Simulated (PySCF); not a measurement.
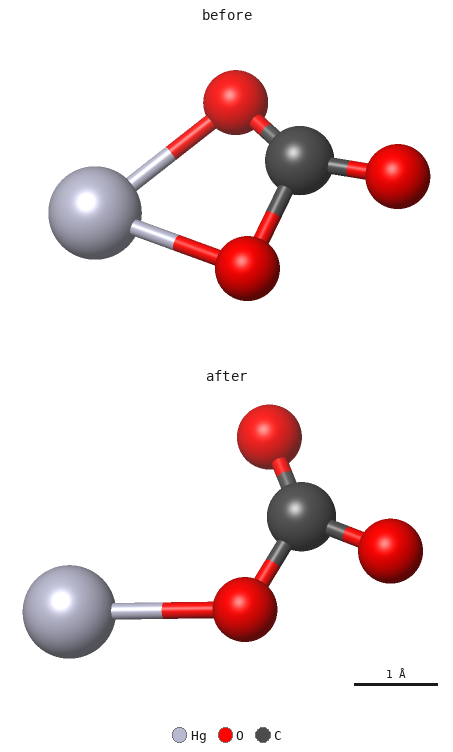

The structure of HgCO$_{3}$ before (top) and after (bottom) a relaxation, at one scale.

The picture is a ball-and-stick view, seen at a tilt.

The start is a saddle point found before, displaced along its imaginary mode.

The calculation used PySCF 2.14.0, RKS PBE0, Hg def2-SVP with ECP60, O def2-SVP, C def2-SVP; non-relativistic Hamiltonian with scalar-relativistic core potentials; density fitting.

Input file:
```
mol = gto.M(atom='''
Hg     0.00706     0.00000    -0.57195
O      1.08911    -0.00000     1.28196
O     -1.17068    -0.00000     1.23943
C     -0.25000    -0.00000     1.99661
O      0.17996    -0.00000     3.20274''',
    basis={'Hg': 'def2-SVP', 'O': 'def2-SVP', 'C': 'def2-SVP'},
    ecp={'Hg': 'def2-SVP'},
    charge=0, spin=0)
mf = dft.RKS(mol, xc='PBE0')
mf.grids.atom_grid = (50, 194)  # f atoms: at least (60, 302), unpruned
mf = mf.density_fit()  # Hg def2-universal-JKFIT, O def2-universal-JKFIT, C def2-universal-JKFIT
mf.conv_tol = 1e-08; mf.max_cycle = 55
mf.kernel(dm0)
# quasi-Newton relaxation in Cartesian coordinates to a largest gradient under 0.00045 Eh/bohr, steps kept in the point group
```

Launched with:
```bash
OMP_NUM_THREADS=2 python run.py
```

Question: Summarise the run.

Answer: Over 13 geometry steps the energy falls by 111.9 kJ/mol. Largest force component: 7.3 eV/Å at the start, 0.0053 eV/Å at the end. Hg1 moves most after the best rigid fit: 0.57 Å. Largest moves by element: Hg 0.57 Å, O 0.52 Å, C 0.07 Å. Among the contacts that change: Hg1–O3 2.161 → 3.220 Å, O2–C4 1.518 → 1.357 Å, Hg1–O2 2.147 → 2.205 Å, C4–O5 1.280 → 1.267 Å. Bonds break: Hg1–O3 (2.16 → 3.22 Å). Among the angles between lasting bonds that change: Hg1–O2–C4 87.8° → 114.7°, O2–C4–O3 112.5° → 129.1°, O3–C4–O5 149.1° → 138.2°.

Timing: the PySCF run behind this (5 atoms in its input) took 24 s on 2 threads of Arm Neoverse V2. The host was shared with other jobs.
